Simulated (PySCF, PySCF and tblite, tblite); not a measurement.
**C₆H₇NO: conformers and averaged spectra**

Which conformers does C₆H₇NO (`COc1cccnc1`) populate, and what do their averaged NMR parameters look like?

Programs: PySCF 2.14.0 with density-fitted response routines of our own, and tblite 0.8.0. All values are computed, except where a source is named. Atoms count from 0 throughout.

## Step 1: The starting structure

15 atoms, charge 0, multiplicity 1; geometry from: MMFF94s geometry.

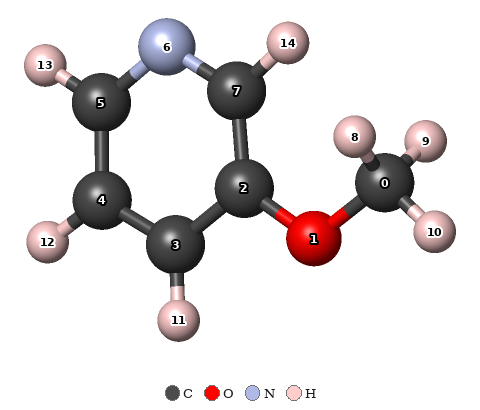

The starting geometry (carbon dark grey, oxygen red, nitrogen light blue, hydrogen pink), atoms numbered.

## Step 2: GFN2-xTB relaxation, conformer 1

Job settings and geometry (Å):

```
{"job": {"xc": "GFN2-xTB", "basis": "xTB", "kind": "relax"}, "charge": 0, "multiplicity": 1}
C     -2.556300     0.230300     0.208100
O     -1.442200     0.864400    -0.400700
C     -0.215100     0.274100    -0.159100
C      0.865400     0.914500    -0.767300
C      2.147200     0.389100    -0.578900
C      2.291700    -0.749900     0.182400
N      1.268500    -1.386300     0.776200
C      0.038500    -0.856000     0.596200
H     -2.479800     0.236100     1.302200
H     -2.703200    -0.786000    -0.167100
H     -3.456200     0.809200    -0.065400
H      0.712000     1.797400    -1.356600
H      3.003000     0.868900    -1.032800
H      3.279600    -1.191600     0.347100
H     -0.757400    -1.406400     1.093900
```

Run with:

```console
> OMP_NUM_THREADS=1 python ens_run.py task.json out
```

This one command runs the whole study; its stages follow in the order run.

Log:

```text
step      E/eV     max force
  0    -636.23737    1.679
  1    -636.29564    0.904
  2    -636.31284    0.265
  3    -636.31885    0.219
  4    -636.32242    0.183
  5    -636.32513    0.133
  6    -636.32727    0.105
  7    -636.32828    0.065
  8    -636.32863    0.040
  9    -636.32879    0.038
 10    -636.32879    0.038
 11    -636.32884    0.023
 12    -636.32891    0.018
 13    -636.32892    0.016
 14    -636.32895    0.010
 15    -636.32896    0.007
 16    -636.32897    0.007
 17    -636.32898    0.007
 18    -636.32898    0.005
 19    -636.32898    0.005
 20    -636.32899    0.005
 21    -636.32899    0.006
 22    -636.32899    0.007
 23    -636.32900    0.005
 24    -636.32900    0.004
 25    -636.32900    0.004
```

The energy fell by 0.092 eV, and the atoms moved 0.02 Å (root mean square).

**GFN2-xTB relaxation, conformer 2**

Job settings and geometry (Å):

```
{"job": {"xc": "GFN2-xTB", "basis": "xTB", "kind": "relax"}, "charge": 0, "multiplicity": 1}
C      2.464600     0.547400    -0.083800
O      1.599500    -0.241700     0.721600
C      0.288600    -0.262300     0.409300
C     -0.325400     0.436600    -0.651200
C     -1.701900     0.307600    -0.834600
C     -2.433400    -0.498200     0.015200
N     -1.880000    -1.176200     1.040300
C     -0.536100    -1.037200     1.215100
H      2.463200     0.190800    -1.117200
H      3.470600     0.453000     0.309000
H      2.174400     1.606100    -0.030800
H      0.237000     1.058300    -1.316000
H     -2.199300     0.836600    -1.641800
H     -3.497000    -0.620400    -0.103000
H     -0.129000    -1.592500     2.046200
```

Log:

```text
step      E/eV     max force
  0    -636.21845    2.197
  1    -636.29257    0.646
  2    -636.30348    0.227
  3    -636.30680    0.199
  4    -636.31136    0.166
  5    -636.31304    0.134
  6    -636.31471    0.090
  7    -636.31543    0.059
  8    -636.31574    0.038
  9    -636.31574    0.038
 10    -636.31581    0.037
 11    -636.31591    0.023
 12    -636.31595    0.016
 13    -636.31599    0.017
 14    -636.31601    0.019
 15    -636.31603    0.014
 16    -636.31605    0.014
 17    -636.31606    0.014
 18    -636.31608    0.013
 19    -636.31611    0.014
 20    -636.31612    0.011
 21    -636.31614    0.010
 22    -636.31615    0.007
 23    -636.31616    0.009
 24    -636.31617    0.007
 25    -636.31618    0.006
 26    -636.31618    0.005
 27    -636.31618    0.003
```

The energy fell by 0.098 eV, and the atoms moved 0.02 Å (root mean square).

## Step 3: DFT optimisation, start 1: PBE0-D3(BJ)/def2-SVP

Job settings and geometry (Å):

```
{"job": {"kind": "geom", "xc": "PBE0", "basis": "def2-SVP", "d3": "d3bj", "grid": 1, "maxiter": 40}, "charge": 0, "multiplicity": 1}
C     -2.558578     0.225452     0.213094
O     -1.435935     0.837232    -0.377416
C     -0.213941     0.282859    -0.167638
C      0.883866     1.146568    -0.208596
C      2.148194     0.633588    -0.002582
C      2.279642    -0.728044     0.238585
N      1.248697    -1.549973     0.279630
C      0.034652    -1.066122     0.083415
H     -2.483064     0.216558     1.304869
H     -2.695557    -0.797888    -0.149919
H     -3.412393     0.831785    -0.084864
H      0.715759     2.195202    -0.400449
H      3.014764     1.275930    -0.028598
H      3.247154    -1.181018     0.405802
H     -0.759702    -1.798047     0.131939
```

Log:

```text
step      E/eV     max force
  0     -9854.13198   0.6275
  1     -9854.19463   0.2630
  2     -9854.20044   0.6546
  3     -9854.20403   0.5732
  4     -9854.21033   0.8549
  5     -9854.22640   0.3593
  6     -9854.23113   0.1663
  7     -9854.23348   0.1475
  8     -9854.23544   0.0711
  9     -9854.23602   0.0651
 10     -9854.23609   0.0315
 11     -9854.23612   0.0107
```

It took 1.7 min on 1 thread of Intel Xeon at 2.60GHz, shared host; peak memory 0.57 GiB.

Relaxing gained 0.104 eV and moved the atoms by 0.26 Å on average (rms).

## Step 4: DFT optimisation, start 2: PBE0-D3(BJ)/def2-SVP

Job settings and geometry (Å):

```
{"job": {"kind": "geom", "xc": "PBE0", "basis": "def2-SVP", "d3": "d3bj", "grid": 1, "maxiter": 40}, "charge": 0, "multiplicity": 1}
C      2.453120     0.548544    -0.082480
O      1.589533    -0.231580     0.710616
C      0.269531    -0.252422     0.397506
C     -0.268918    -0.059800    -0.870967
C     -1.646980    -0.113265    -1.019661
C     -2.433475    -0.354302     0.092624
N     -1.927007    -0.538395     1.303035
C     -0.622804    -0.489844     1.452074
H      2.460474     0.206940    -1.122643
H      3.444973     0.417398     0.346427
H      2.181294     1.608535    -0.048253
H      0.357949     0.127973    -1.729686
H     -2.094294     0.031525    -1.991211
H     -3.511042    -0.403945     0.022864
H     -0.238330    -0.644136     2.450408
```

Log:

```text
step      E/eV     max force
  0     -9854.13369   0.6136
  1     -9854.19471   0.3049
  2     -9854.19790   0.6954
  3     -9854.20716   0.5407
  4     -9854.20613   0.9021
  5     -9854.22367   0.3541
  6     -9854.22734   0.2348
  7     -9854.23052   0.0439
  8     -9854.23201   0.1171
  9     -9854.23286   0.0346
 10     -9854.23293   0.0355
 11     -9854.23297   0.0187
```

Wall time 1.7 min (1 thread of Intel Xeon at 2.60GHz, shared host); peak memory 0.57 GiB.

Gain 0.099 eV; displacement 0.25 Å root mean square.

## Step 5: Shieldings, conformer 1: WP04/pcSseg-1 in chloroform

Job settings and geometry (Å):

```
{"job": {"xc": "WP04", "basis": "pcSseg-1", "solvent": "chloroform", "kind": "nmr", "pop": true}, "charge": 0, "multiplicity": 1}
C     -2.562102     0.168253     0.111302
O     -1.416865     0.950364    -0.093190
C     -0.209059     0.368280     0.012963
C      0.911404     1.179277    -0.202388
C      2.172954     0.613391    -0.103860
C      2.279693    -0.745374     0.207389
N      1.221396    -1.517605     0.413687
C      0.006258    -0.983044     0.321166
H     -2.595825    -0.251312     1.132177
H     -2.627701    -0.660500    -0.615794
H     -3.424495     0.832278    -0.028142
H      0.761173     2.233979    -0.442582
H      3.069030     1.216763    -0.266532
H      3.263001    -1.221257     0.291584
H     -0.835304    -1.659410     0.499491
```

Log:

```text
coarse grid: 13008 points
cycle   1  E = -370.9448069184  dE =  1.218e+00  |g| = 8.461e-01  |ddm| = 3.729e+00
cycle   2  E = -370.7517660428  dE =  1.930e-01  |g| = 1.314e+00  |ddm| = 1.773e+00
cycle   3  E = -371.0729112422  dE = -3.211e-01  |g| = 2.184e-01  |ddm| = 1.158e+00
cycle   4  E = -371.0828081042  dE = -9.897e-03  |g| = 4.876e-02  |ddm| = 1.882e-01
cycle   5  E = -371.0832808549  dE = -4.728e-04  |g| = 1.974e-02  |ddm| = 4.642e-02
cycle   6  E = -371.0833649466  dE = -8.409e-05  |g| = 7.407e-03  |ddm| = 2.215e-02
cycle   7  E = -371.0833782469  dE = -1.330e-05  |g| = 2.140e-03  |ddm| = 7.457e-03
cycle   8  E = -371.0833794209  dE = -1.174e-06  |g| = 3.879e-04  |ddm| = 1.909e-03
final grid: 127056 points
cycle   9  E = -371.1676848894  dE = -6.527e-05  |g| = 9.883e-03  |ddm| = 4.577e-02
cycle  10  E = -371.1676591585  dE =  2.573e-05  |g| = 1.532e-02  |ddm| = 1.731e-02
cycle  11  E = -371.1677047420  dE = -4.558e-05  |g| = 2.340e-03  |ddm| = 1.134e-02
cycle  12  E = -371.1677059732  dE = -1.231e-06  |g| = 3.094e-04  |ddm| = 2.233e-03
cycle  13  E = -371.1677059819  dE = -8.661e-09  |g| = 2.523e-04  |ddm| = 4.760e-04
cycle  14  E = -371.1677059980  dE = -1.614e-08  |g| = 4.744e-05  |ddm| = 2.321e-04
cycle  15  E = -371.1677059985  dE = -4.288e-10  |g| = 1.983e-05  |ddm| = 4.321e-05
converged SCF energy = -371.1677059985

GIAO shielding tensors (ppm)
atom      isotropic    diamagn.    paramagn.     s11        s22        s33       span
  0 C      115.743     245.182    -129.438     88.038     95.922    163.270     75.231
  1 O      221.411     400.731    -179.320    140.343    249.479    274.410    134.067
  2 C       11.129     258.865    -247.735    -73.489     -1.492    108.368    181.857
  3 C       42.034     253.624    -211.590    -50.895     21.673    155.324    206.219
  4 C       42.896     257.331    -214.436    -68.790     37.176    160.302    229.091
  5 C       24.908     252.924    -228.016    -82.748     22.964    134.508    217.256
  6 N      -96.880     332.149    -429.029   -390.108   -182.109    281.576    671.685
  7 C       35.285     256.925    -221.640    -55.053     24.321    136.586    191.640
  8 H       27.839      29.513      -1.674     24.636     25.690     33.193      8.557
  9 H       27.839      29.852      -2.013     24.631     25.708     33.180      8.549
 10 H       27.575      27.204       0.371     23.533     26.300     32.893      9.360
 11 H       24.373      31.859      -7.486     20.805     23.845     28.469      7.664
 12 H       24.437      29.904      -5.467     21.605     24.091     27.613      6.007
 13 H       23.433      28.566      -5.133     19.788     23.706     26.807      7.019
 14 H       23.582      33.157      -9.575     19.053     22.616     29.077     10.025
```

Wall time 27 s (1 thread of Intel Xeon at 2.60GHz, shared host); peak memory 0.99 GiB.

Key values: HOMO -8.00 eV, LUMO -2.92 eV; dipole 2.21 D.

The fields below are evaluated on a grid from the run's orbitals.

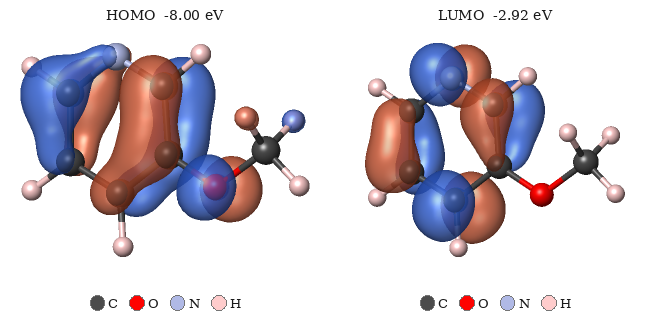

Frontier orbitals at WP04/pcSseg-1; each surface holds 70 % of the orbital's density, blue and red mark the sign.

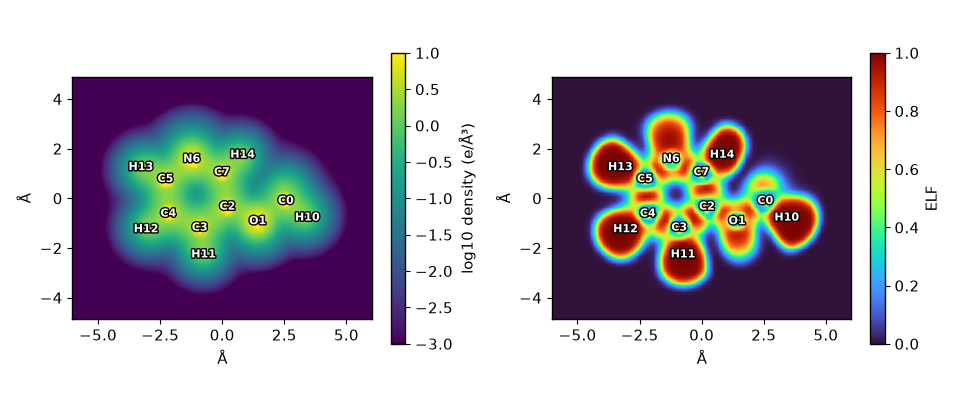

Density (left) and ELF (right) in a plane through or near 13 of the atoms.

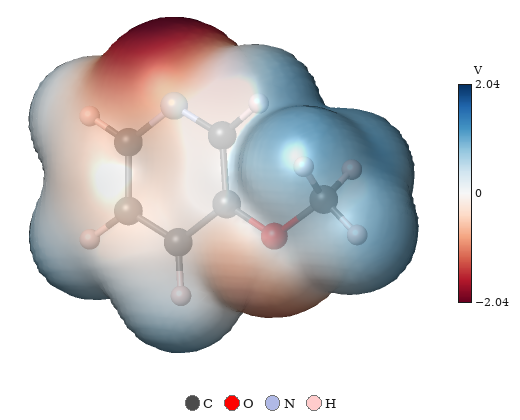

The potential that a unit positive charge feels on the 0.002 e/bohr³ surface, from -2.04 V near N6 to 1.15 V near H14.

## Step 6: Single-point energy, conformer 1: CAM-B3LYP/def2-TZVP in chloroform

The job, as its differences from that of step 5:

```diff
@@ -1,2 +1,2 @@
-{"job": {"xc": "WP04", "basis": "pcSseg-1", "solvent": "chloroform", "kind": "nmr", "pop": true}, "charge": 0, "multiplicity": 1}
+{"job": {"xc": "CAM-B3LYP", "basis": "def2-TZVP", "solvent": "chloroform", "kind": "sp"}, "charge": 0, "multiplicity": 1}
 C     -2.562102     0.168253     0.111302
```

Log:

```text
coarse grid: 13008 points
cycle   1  E = -362.7117868285  dE =  1.579e+00  |g| = 5.717e-01  |ddm| = 3.203e+00
cycle   2  E = -362.6976706260  dE =  1.412e-02  |g| = 6.852e-01  |ddm| = 1.149e+00
cycle   3  E = -362.7753471493  dE = -7.768e-02  |g| = 6.609e-02  |ddm| = 5.735e-01
cycle   4  E = -362.7760903066  dE = -7.432e-04  |g| = 2.796e-02  |ddm| = 9.413e-02
cycle   5  E = -362.7762624624  dE = -1.722e-04  |g| = 7.925e-03  |ddm| = 3.603e-02
cycle   6  E = -362.7762769737  dE = -1.451e-05  |g| = 2.181e-03  |ddm| = 1.337e-02
cycle   7  E = -362.7762782387  dE = -1.265e-06  |g| = 8.098e-04  |ddm| = 4.132e-03
final grid: 127056 points
cycle   8  E = -362.7686437438  dE = -5.030e-05  |g| = 4.094e-03  |ddm| = 6.550e-02
cycle   9  E = -362.7686447991  dE = -1.055e-06  |g| = 3.618e-03  |ddm| = 8.772e-03
cycle  10  E = -362.7686473498  dE = -2.551e-06  |g| = 7.512e-04  |ddm| = 2.953e-03
cycle  11  E = -362.7686474364  dE = -8.659e-08  |g| = 2.399e-04  |ddm| = 8.391e-04
cycle  12  E = -362.7686474484  dE = -1.198e-08  |g| = 3.812e-05  |ddm| = 3.484e-04
cycle  13  E = -362.7686474488  dE = -4.009e-10  |g| = 1.678e-05  |ddm| = 8.420e-05
converged SCF energy = -362.7686474488
```

Wall time 25 s (1 thread of Intel Xeon at 2.60GHz, shared host); peak memory 1.4 GiB.

Key values: HOMO -7.98 eV, LUMO 0.28 eV; dipole 2.28 D.

## Step 7: Shieldings, conformer 2: WP04/pcSseg-1 in chloroform

Job settings and geometry (Å):

```
{"job": {"xc": "WP04", "basis": "pcSseg-1", "solvent": "chloroform", "kind": "nmr", "pop": false}, "charge": 0, "multiplicity": 1}
C      2.457790     0.456400    -0.131697
O      1.536348     0.033474     0.833110
C      0.245845    -0.096403     0.478179
C     -0.272518     0.156462    -0.793195
C     -1.640453    -0.031917    -0.993811
C     -2.431664    -0.459166     0.066653
N     -1.936531    -0.699452     1.282261
C     -0.642438    -0.524040     1.481553
H      2.509754    -0.244132    -0.984253
H      3.437931     0.488532     0.360942
H      2.217198     1.464458    -0.514782
H      0.363085     0.491312    -1.613962
H     -2.084086     0.154488    -1.974461
H     -3.507508    -0.614565    -0.067213
H     -0.238729    -0.722227     2.481330
```

Log:

```text
coarse grid: 13008 points
cycle   1  E = -370.9453717163  dE =  1.219e+00  |g| = 8.443e-01  |ddm| = 3.722e+00
cycle   2  E = -370.7554084530  dE =  1.900e-01  |g| = 1.307e+00  |ddm| = 1.797e+00
cycle   3  E = -371.0727457195  dE = -3.173e-01  |g| = 2.212e-01  |ddm| = 1.202e+00
cycle   4  E = -371.0828841595  dE = -1.014e-02  |g| = 5.268e-02  |ddm| = 1.929e-01
cycle   5  E = -371.0833929505  dE = -5.088e-04  |g| = 2.584e-02  |ddm| = 5.549e-02
cycle   6  E = -371.0835575216  dE = -1.646e-04  |g| = 7.887e-03  |ddm| = 2.833e-02
cycle   7  E = -371.0835728271  dE = -1.531e-05  |g| = 2.440e-03  |ddm| = 7.665e-03
cycle   8  E = -371.0835742715  dE = -1.444e-06  |g| = 3.273e-04  |ddm| = 2.033e-03
final grid: 127056 points
cycle   9  E = -371.1678199933  dE = -6.365e-05  |g| = 9.971e-03  |ddm| = 5.212e-02
cycle  10  E = -371.1677963260  dE =  2.367e-05  |g| = 1.522e-02  |ddm| = 1.735e-02
cycle  11  E = -371.1678401309  dE = -4.380e-05  |g| = 2.369e-03  |ddm| = 1.107e-02
cycle  12  E = -371.1678413380  dE = -1.207e-06  |g| = 2.924e-04  |ddm| = 2.221e-03
cycle  13  E = -371.1678413455  dE = -7.538e-09  |g| = 2.338e-04  |ddm| = 4.387e-04
cycle  14  E = -371.1678413597  dE = -1.412e-08  |g| = 4.565e-05  |ddm| = 2.209e-04
cycle  15  E = -371.1678413601  dE = -4.349e-10  |g| = 1.810e-05  |ddm| = 4.339e-05
converged SCF energy = -371.1678413601

GIAO shielding tensors (ppm)
atom      isotropic    diamagn.    paramagn.     s11        s22        s33       span
  0 C      116.381     245.720    -129.340     89.248     96.616    163.279     74.031
  1 O      220.940     400.407    -179.467    124.891    257.591    280.338    155.446
  2 C       10.733     259.224    -248.490    -75.095      0.380    106.916    182.012
  3 C       50.557     258.972    -208.415    -42.703     25.071    169.302    212.005
  4 C       42.667     257.444    -214.777    -70.209     37.130    161.080    231.289
  5 C       25.989     253.015    -227.025    -80.957     24.426    134.498    215.455
  6 N      -96.251     331.058    -427.309   -384.938   -181.349    277.535    662.474
  7 C       27.183     252.431    -225.248    -64.689     22.750    123.489    188.178
  8 H       27.935      30.161      -2.226     24.589     25.931     33.286      8.698
  9 H       27.552      27.275       0.277     23.464     26.284     32.907      9.443
 10 H       27.934      30.169      -2.234     24.607     25.894     33.303      8.696
 11 H       24.623      34.526      -9.903     20.621     23.682     29.566      8.946
 12 H       24.436      31.111      -6.676     21.582     23.860     27.865      6.283
 13 H       23.483      28.393      -4.910     19.839     23.669     26.940      7.101
 14 H       23.359      30.483      -7.123     19.317     22.538     28.223      8.905
```

Wall time 19 s (1 thread of Intel Xeon at 2.60GHz, shared host); peak memory 1 GiB.

Key values: HOMO -7.95 eV, LUMO -2.89 eV; dipole 4.67 D.

[end of part 1 of 3]
